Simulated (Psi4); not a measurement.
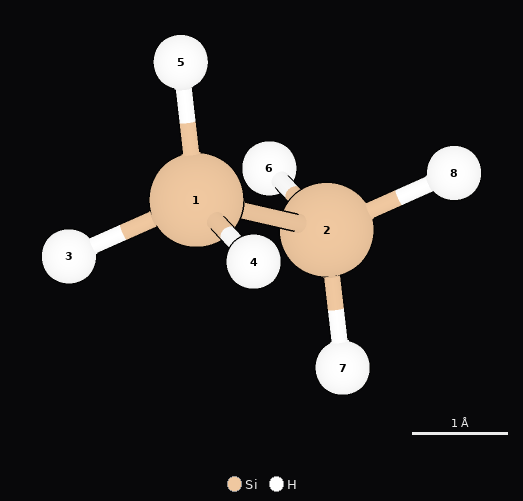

The structure as given in the input (ball-and-stick view, seen at a tilt; atoms are numbered from 1 in the order of the input).

Single-point calculation of Si₂H₆

System: Si₂H₆, SMILES [SiH3][SiH3].
Method: r2SCAN/6-311+G**, RKS (Psi4 1.11).

The geometry comes from this level: PBE0-D4/def2-TZVP.

### Input file (h6si2.in)
```
memory 1.6 GB

molecule {
  0 1
  Si    -0.64345175     0.92634375    -1.89898578
  Si     0.68691545    -0.95317786     1.87271859
  H      1.57584262     1.79183831    -3.39186942
  H     -2.10307620    -0.91443847    -3.44289203
  H     -2.28278916     3.14469324    -1.35663438
  H      2.15239806     0.88552566     3.41341230
  H      2.32077265    -3.17568475     1.33036719
  H     -1.53256789    -1.81262530     3.36862579
  units au
  symmetry c1
}

set reference rks
set puream true
set scf_type pk
set dft_radial_points 15
set dft_spherical_points 26

result, w = energy("r2scan/6-311+G**", return_wfn=True)
```

Launch command:
```bash
psi4 h6si2.in h6si2.out -n 1
```

### Log
```
Psi4 1.11 release

   => Loading Basis Set <=

    Name: 6-311+G**
    Role: ORBITAL
    Keyword: BASIS

         ---------------------------------------------------------
                                   SCF
                              RKS Reference
                        1 Threads,   1525 MiB Core
         ---------------------------------------------------------

  ==> Geometry <==

    Molecular point group: c1
    Full point group: C1

    Geometry (in Bohr), charge = 0, multiplicity = 1:

       Center              X                  Y                   Z               Mass
    ------------   -----------------  -----------------  -----------------  -----------------
         SI          -0.665186671876     0.939763876876    -1.885849113124    27.976926534650
         SI           0.665180528124    -0.939757733124     1.885855256876    27.976926534650
         H            1.554107698124     1.805258436876    -3.378732753124     1.007825032230
         H           -2.124811121876    -0.901018343124    -3.429755363124     1.007825032230
         H           -2.304524081876     3.158113366876    -1.343497713124     1.007825032230
         H            2.130663138124     0.898945786876     3.426548966876     1.007825032230
         H            2.299037728124    -3.162264623124     1.343503856876     1.007825032230
         H           -1.554302811876    -1.799205173124     3.381762456876     1.007825032230

  Running in c1 symmetry.

  Rotational constants: A =      1.43167  B =      0.16934  C =      0.16934 [cm^-1]
  Rotational constants: A =  42920.40305  B =   5076.82377  C =   5076.82214 [MHz]
  Nuclear repulsion =   90.773081169321117

  Charge       = 0
  Multiplicity = 1
  Electrons    = 34
  Nalpha       = 17
  Nbeta        = 17

  ==> Algorithm <==

  SCF Algorithm Type is PK.
  DIIS enabled.
  MOM disabled.
  Fractional occupation disabled.
  Guess Type is SAD.
  Energy threshold   = 1.00e-06
  Density threshold  = 1.00e-06
  Integral threshold = 1.00e-12

  ==> Primary Basis <==

  Basis Set: 6-311+G**
    Blend: 6-311+G**
    Number of shells: 52
    Number of basis functions: 96
    Number of Cartesian functions: 98
    Spherical Harmonics?: true
    Max angular momentum: 2

  ==> DFT Potential <==

   => LibXC <=

    Version 7.1.2

   => Composite Functional: R2SCAN <=

    r2SCAN Meta-GGA XC Functional  (0.1021/acs.jpclett.0c02405)

    Deriv               =              1
    GGA                 =           TRUE
    Meta                =           TRUE

    Exchange Hybrid     =          FALSE
    MP2 Hybrid          =          FALSE

   => Exchange Functionals <=

    1.0000   XC_MGGA_X_R2SCAN

   => Correlation Functionals <=

    1.0000   XC_MGGA_C_R2SCAN

   => LibXC Density Thresholds  <==

    XC_MGGA_C_R2SCAN:  1.00E-15
    XC_MGGA_X_R2SCAN:  1.00E-11

   => Molecular Quadrature <=

    Radial Scheme          =       TREUTLER
    Pruning Scheme         =           NONE
    Nuclear Scheme         =       TREUTLER

    Blocking Scheme        =         OCTREE
    BS radius alpha        =              1
    Pruning alpha          =              1
    Radial Points          =             15
    Spherical Points       =             26
    Total Points           =           3092
    Total Blocks           =             42
    Max Points             =            163
    Max Functions          =             93
    Weights Tolerance      =       1.00E-15

  ==> Integral Setup <==

  Using in-core PK algorithm.
   Calculation information:
      Number of atoms:                   8
      Number of AO shells:              52
      Number of primitives:             86
      Number of atomic orbitals:        98
      Number of basis functions:        96

      Integral cutoff                 1.00e-12
      Number of threads:                 1

  Performing in-core PK
  Using 21682992 doubles for integral storage.
  We computed 829848 shell quartets total.
  Whereas there are 950131 unique shell quartets.

  ==> DiskJK: Disk-Based J/K Matrices <==

    J tasked:                  Yes
    K tasked:                   No
    wK tasked:                  No
    Memory [MiB]:             1126
    Schwarz Cutoff:          1E-12

  Cached 100.0% of DFT collocation blocks in 0.018 [GiB].

  Minimum eigenvalue in the overlap matrix is 1.0071138995E-03.
  Reciprocal condition number of the overlap matrix is 1.4986536715E-04.
    Using symmetric orthogonalization.

  ==> Pre-Iterations <==

  SCF Guess: Superposition of Atomic Densities via on-the-fly atomic UHF (no occupation information).

   -------------------------
    Irrep   Nso     Nmo
   -------------------------
     A         96      96
   -------------------------
    Total      96      96
   -------------------------

  ==> Iterations <==

                        Total Energy        Delta E     RMS |[F,P]|

   @RKS iter SAD:  -582.10512130809605   -5.82105e+02   0.00000e+00
   @RKS iter   1:  -582.50886782162445   -4.03747e-01   4.38732e-03 DIIS/ADIIS
   @RKS iter   2:  -582.55090585636412   -4.20380e-02   3.16534e-03 DIIS/ADIIS
   @RKS iter   3:  -582.58608734113045   -3.51815e-02   3.72820e-04 DIIS/ADIIS
   @RKS iter   4:  -582.58699035150175   -9.03010e-04   7.84962e-05 DIIS
   @RKS iter   5:  -582.58703579918893   -4.54477e-05   6.14133e-06 DIIS
   @RKS iter   6:  -582.58703610378507   -3.04596e-07   6.63670e-07 DIIS
  Energy and wave function converged.

  ==> Post-Iterations <==

   Electrons on quadrature grid:
      Ntotal   =   34.0355415571 ; deviation = 3.554e-02

    Orbital Energies [Eh]
    ---------------------

    Doubly Occupied:

       1A    -65.924900     2A    -65.924895     3A     -5.217977
       4A     -5.217929     5A     -3.560254     6A     -3.559557
       7A     -3.559093     8A     -3.559060     9A     -3.558985
      10A     -3.558946    11A     -0.534313    12A     -0.471113
      13A     -0.343473    14A     -0.340881    15A     -0.317601
      16A     -0.315266    17A     -0.280980

    Virtual:

      18A     -0.011074    19A     -0.008334    20A      0.011475
      21A      0.014789    22A      0.047457    23A      0.048692
      24A      0.058354    25A      0.061905    26A      0.068503
      27A      0.070748    28A      0.102311    29A      0.104128
      30A      0.104843    31A      0.149583    32A      0.183087
      33A      0.245076    34A      0.285568    35A      0.288660
      36A      0.297416    37A      0.303184    38A      0.315070
      39A      0.381209    40A      0.383791    41A      0.391914
      42A      0.393422    43A      0.405721    44A      0.474564
      45A      0.477192    46A      0.487799    47A      0.516920
      48A      0.594399    49A      0.634466    50A      0.638614
      51A      0.639675    52A      0.842739    53A      0.848170
      54A      0.861388    55A      0.869731    56A      0.944337
      57A      1.189744    58A      1.213016    59A      1.220000
      60A      1.229896    61A      1.269964    62A      1.270123
      63A      1.321797    64A      1.352233    65A      1.359480
      66A      1.361345    67A      1.488502    68A      1.522567
      69A      1.535896    70A      1.600616    71A      1.618023
      72A      1.627226    73A      1.644337    74A      1.698405
      75A      1.879909    76A      1.941105    77A      2.116330
      78A      2.126460    79A      2.165324    80A      2.173204
      81A      2.586482    82A      2.599029    83A      2.646107
      84A      2.652363    85A      2.700540    86A      2.777845
      87A      5.483531    88A      5.542853    89A     11.403970
      90A     11.480367    91A     11.485982    92A     11.486273
      93A     11.489630    94A     11.489949    95A    141.933640
      96A    142.015123

    Final Occupation by Irrep:
              A
    DOCC [    17 ]
    NA   [    17 ]
    NB   [    17 ]

  @RKS Final Energy:  -582.58703610378507

   => Energetics <=

    Nuclear Repulsion Energy =             90.7730811693211166
    One-Electron Energy =                -985.9992577104294469
    Two-Electron Energy =                 356.6218635934745294
    DFT Exchange-Correlation Energy =     -43.9827231561512022
    Empirical Dispersion Energy =           0.0000000000000000
    VV10 Nonlocal Energy =                  0.0000000000000000
    Total Energy =                       -582.5870361037850671

Computation Completed

Properties will be evaluated at   0.000000,   0.000000,   0.000000 [a0]

Properties computed using the SCF density matrix

 Multipole Moments:

 ------------------------------------------------------------------------------------
     Multipole            Electronic (a.u.)      Nuclear  (a.u.)        Total (a.u.)
 ------------------------------------------------------------------------------------

 L = 1.  Multiply by 2.5417464519 to convert [e a0] to [Debye]
 Dipole X            :         -0.0001408            0.0000845           -0.0000563
 Dipole Y            :          0.0001605           -0.0000845            0.0000759
 Dipole Z            :          0.0001523           -0.0000845            0.0000677
 Magnitude           :                                                    0.0001163

 ------------------------------------------------------------------------------------

	total time  =          1 seconds =       0.02 minutes

    Psi4 run time: 0:00:01.44
```

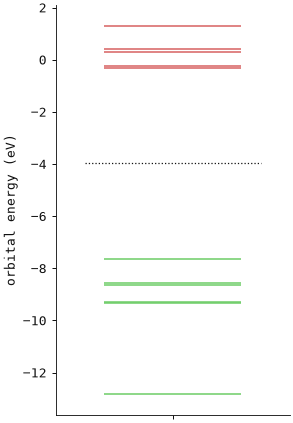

Orbital energies near the frontier; the dotted line parts filled from empty levels, and levels within 0.02 eV of each other stand side by side. Highest filled −7.65 eV, lowest empty −0.30 eV, 7.35 eV apart.

### Summary

| quantity | value |
| --- | --- |
| outcome | converged |
| total energy | −582.587036 hartree |
| basis functions | 96 |
| HOMO | −7.65 eV |
| LUMO | −0.30 eV |
| dipole moment | 0.00 D |
| hardware | 1 thread of Intel Xeon (Granite Rapids), 64 GiB of memory available, shared host |
| wall time | 2.2 s |
| peak memory | 0.37 GiB |

### Notes

These settings are looser than, or depart from, a standard set-up, so the numbers are not reference values for this system.
